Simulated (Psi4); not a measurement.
**HSE06/6-31G(d) (spherical functions) run of C3H3NS (thiazole)**

What is the vertical singlet–triplet gap of C3H3NS (thiazole) at HSE06/6-31G* (spherical functions)? 

Program for the calculation: Psi4 1.11.

**1. Starting point**

C3H3NS has 8 atoms, charge 0, and is taken as a singlet. SMILES: `c1cscn1`. The coordinates come from a PBE0-D4/def2-TZVP relaxation.

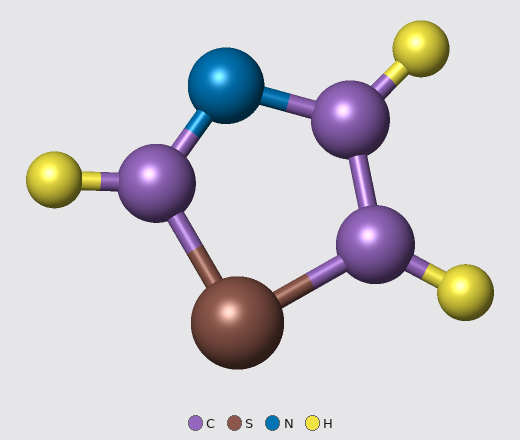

Viewed from a chosen angle; carbon purple, sulfur brown, nitrogen blue, hydrogen yellow.

**2. Energy and gradient at HSE06/6-31G(d) (spherical functions)**

File c3h3ns.xyz:

```xyz
8
C3H3NS
C     -0.315900     0.794600     0.466600
C      0.996500     0.480400     0.288700
S      1.117900    -0.982000    -0.578300
C     -0.594400    -1.067400    -0.640100
N     -1.212700    -0.085900    -0.061700
H     -0.675700     1.673200     0.985500
H      1.870300     1.021500     0.615600
H     -1.093800    -1.891400    -1.132100
```

File c3h3ns.py:

```python
import psi4

psi4.set_memory(1600000000)
psi4.set_num_threads(1)
psi4.set_output_file('run.log', False)

with open('c3h3ns.xyz') as f:
    atoms = ''.join(f.readlines()[2:])
m = psi4.geometry('0 1\n' + atoms + 'symmetry c1')

psi4.set_options({
    'basis': '6-31G*',
    'reference': 'rks',
    'puream': True,
    'e_convergence': 1e-09,
    'd_convergence': 1e-08,
    'scf_type': 'pk',
    'dft_radial_points': 99,
    'dft_spherical_points': 590,
})

e, wfn = psi4.gradient('hse06', return_wfn=True)
psi4.oeprop(wfn, 'WIBERG_LOWDIN_INDICES', 'LOWDIN_CHARGES', 'QUADRUPOLE', title='HSE06')
print('gradient / Eh bohr^-1')
print(e.np.round(6))
print(f'energy = {wfn.energy():.10f} Eh')
for k, v in sorted(psi4.core.scalar_variables().items()):
    print(f'{k:45s} {v:18.10f}')
```

Started as:

```sh
$ python c3h3ns.py
```

run.log:

```text
[...]
  Running in c1 symmetry.
[...]
  Nuclear repulsion =  206.486931293216486
[...]
  Multiplicity = 1
[...]
  Nalpha       = 22
  Nbeta        = 22
[...]
    Number of basis functions: 80
[...]
   @RKS iter   1:  -568.45249191255948    2.13172e-01   8.68767e-03 ADIIS/DIIS
[...]
   @RKS iter  13:  -568.72255314357210    1.65983e-11   2.24384e-09 DIIS
[...]
    Orbital Energies [Eh]
    ---------------------
    Doubly Occupied:
       1A    -89.049550     2A    -14.384671     3A    -10.276976
       4A    -10.250087     5A    -10.247492     6A     -8.026938
       7A     -5.961509     8A     -5.957992     9A     -5.955479
      10A     -0.983006    11A     -0.814566    12A     -0.752713
      13A     -0.598898    14A     -0.576762    15A     -0.513308
      16A     -0.429418    17A     -0.417006    18A     -0.414631
      19A     -0.366707    20A     -0.284885    21A     -0.272483
      22A     -0.248479
[...]
  @RKS Final Energy:  -568.72255314357210
   => Energetics <=
    Nuclear Repulsion Energy =            206.4869312932164860
    One-Electron Energy =               -1189.3685252458080868
    Two-Electron Energy =                 452.4956923270869993
    DFT Exchange-Correlation Energy =     -38.3366515180674625
    Empirical Dispersion Energy =           0.0000000000000000
    VV10 Nonlocal Energy =                  0.0000000000000000
    Total Energy =                       -568.7225531435720995
[...]
  -Total Gradient:
     Atom            X                  Y                   Z
    ------   -----------------  -----------------  -----------------
       1        0.001204608352    -0.002253860611    -0.001322029379
       2       -0.002471791818    -0.004312211572    -0.002579250323
       3       -0.009994174150     0.007034648595     0.004105267804
       4        0.004522089545     0.001511357890     0.000916297566
       5        0.006850408162    -0.000968639026    -0.000528671693
       6        0.000699867898    -0.001197597808    -0.000711728895
       7       -0.001534935046    -0.000937908312    -0.000559902997
       8        0.000736694513     0.001120855716     0.000678116832
[...]
 Multipole Moments:
 ------------------------------------------------------------------------------------
     Multipole            Electronic (a.u.)      Nuclear  (a.u.)        Total (a.u.)
 ------------------------------------------------------------------------------------
 L = 1.  Multiply by 2.5417464519 to convert [e a0] to [Debye]
 Dipole X            :          1.1208788           -0.5362918            0.5845870
 Dipole Y            :         -1.7016678            1.7049247            0.0032569
 Dipole Z            :         -1.0026091            1.0084070            0.0057979
 Magnitude           :                                                    0.5846248
 L = 2.  Multiply by 1.3450342976 to convert [e a0^2] to [Debye ang]
 Quadrupole XX       :       -177.3268104          149.4113433          -27.9154672
 Quadrupole XY       :         21.7021910          -19.8993577            1.8028333
[...]
```

On the terminal:

```text
gradient / Eh bohr^-1
[[ 0.001205 -0.002254 -0.001322]
 [-0.002472 -0.004312 -0.002579]
 [-0.009994  0.007035  0.004105]
 [ 0.004522  0.001511  0.000916]
 [ 0.00685  -0.000969 -0.000529]
 [ 0.0007   -0.001198 -0.000712]
 [-0.001535 -0.000938 -0.00056 ]
 [ 0.000737  0.001121  0.000678]]
energy = -568.7225531436 Eh
CURRENT ENERGY                                   -568.7225531436
CURRENT REFERENCE ENERGY                         -568.7225531436
DD SOLVATION ENERGY                                 0.0000000000
DFT FUNCTIONAL TOTAL ENERGY                      -568.7225531436
DFT TOTAL ENERGY                                 -568.7225531436
DFT VV10 ENERGY                                     0.0000000000
DFT XC ENERGY                                     -38.3366515181
GRID ELECTRONS ALPHA                               22.0000000083
GRID ELECTRONS BETA                                22.0000000083
GRID ELECTRONS TOTAL                               44.0000000167
NUCLEAR REPULSION ENERGY                          206.4869312932
ONE-ELECTRON ENERGY                             -1189.3685252458
PCM POLARIZATION ENERGY                             0.0000000000
PE ENERGY                                           0.0000000000
SCF ITERATION ENERGY                             -568.7225531436
SCF ITERATIONS                                     13.0000000000
SCF TOTAL ENERGY                                 -568.7225531436
TWO-ELECTRON ENERGY                               452.4956923271
XC GRID RADIAL POINTS                              99.0000000000
XC GRID SPHERICAL POINTS                          590.0000000000
XC GRID TOTAL POINTS                           437087.0000000000
```

Wall time 58 s (1 thread of Intel Xeon at 2.70GHz, shared host); peak memory 0.8 GiB.

**3. The triplet: a single-point energy at UHSE06/6-31G(d) (spherical functions)**

c3h3ns.xyz is that of step 2.

File c3h3ns.py:

```python
import psi4

psi4.set_memory(1600000000)
psi4.set_num_threads(1)
psi4.core.set_output_file('output.dat', False)

with open('c3h3ns.xyz') as f:
    atoms = ''.join(f.readlines()[2:])
geom = psi4.geometry('0 3\n' + atoms + 'symmetry c1')

psi4.set_options({
    'basis': '6-31G*',
    'reference': 'uks',
    'puream': True,
    'e_convergence': 1e-09,
    'd_convergence': 1e-08,
    'scf_type': 'pk',
    'dft_radial_points': 99,
    'dft_spherical_points': 590,
    'maxiter': 100,
})

e, wfn = psi4.energy('HSE06', return_wfn=True)
print(f'total energy {e:.8f} hartree = {e * 27.211386:.5f} eV')
```

Started as:

```sh
$ python c3h3ns.py
```

output.dat:

```text
[...]
  Running in c1 symmetry.
[...]
  Nuclear repulsion =  206.486931293216486
[...]
  Multiplicity = 3
[...]
  Nalpha       = 23
  Nbeta        = 21
[...]
    Number of basis functions: 80
[...]
   @UKS iter   1:  -568.27924372219400    3.86420e-01   8.87335e-03 ADIIS/DIIS
[...]
   @UKS iter  19:  -568.57825780254632   -1.06866e-11   4.44668e-09 DIIS
[...]
   @S^2 Observed:                2.025422690E+00
[...]
    Orbital Energies [Eh]
    ---------------------
    Alpha Occupied:
       1A    -89.028045     2A    -14.383211     3A    -10.278770
       4A    -10.271311     5A    -10.256330     6A     -8.007186
       7A     -5.942020     8A     -5.938129     9A     -5.936040
      10A     -0.995640    11A     -0.820986    12A     -0.777412
      13A     -0.612159    14A     -0.589449    15A     -0.524283
      16A     -0.444538    17A     -0.438760    18A     -0.420648
      19A     -0.369871    20A     -0.307905    21A     -0.291774
      22A     -0.272054    23A     -0.102503
    Alpha Virtual:
      24A      0.010478    25A      0.019125    26A      0.089576
[...]
  @UKS Final Energy:  -568.57825780254632
   => Energetics <=
    Nuclear Repulsion Energy =            206.4869312932164860
    One-Electron Energy =               -1189.2621400386315145
    Two-Electron Energy =                 452.5756394737467758
    DFT Exchange-Correlation Energy =     -38.3786885308779446
    Empirical Dispersion Energy =           0.0000000000000000
    VV10 Nonlocal Energy =                  0.0000000000000000
    Total Energy =                       -568.5782578025462044
[...]
 Multipole Moments:
 ------------------------------------------------------------------------------------
     Multipole            Electronic (a.u.)      Nuclear  (a.u.)        Total (a.u.)
 ------------------------------------------------------------------------------------
 L = 1.  Multiply by 2.5417464519 to convert [e a0] to [Debye]
 Dipole X            :          0.9455416           -0.5362918            0.4092498
 Dipole Y            :         -1.3889796            1.7049247            0.3159450
 Dipole Z            :         -0.8181839            1.0084070            0.1902231
 Magnitude           :                                                    0.5509006
[...]
```

Standard output:

```text
total energy -568.57825780 hartree = -15471.80244 eV
```

It took 85 s on 1 thread of Intel Xeon at 2.70GHz, shared host; peak memory 0.8 GiB.

**4. Outcome**

Level: HSE06/6-31G* (spherical functions).

```
                                        quantity          value
                           singlet: total energy  -568.72255 Eh
                          singlet: dipole moment         1.49 D
                            singlet: HOMO energy       -6.76 eV
                            singlet: LUMO energy       -0.88 eV
                          singlet: HOMO–LUMO gap        5.88 eV
               singlet: largest force on an atom     0.663 eV/Å
                           triplet: total energy  -568.57826 Eh
                          triplet: dipole moment         1.40 D
     triplet: HOMO energy (highest over α and β)       -2.79 eV
                                   triplet: ⟨S²⟩          2.025
vertical energy of the triplet above the singlet       3.926 eV
```

What this shows: At this shape the triplet lies 3.93 eV (91 kcal/mol) above the singlet. The largest force (singlet) is 0.66 eV/Å: the shape isn't a stationary point for this species at this level.
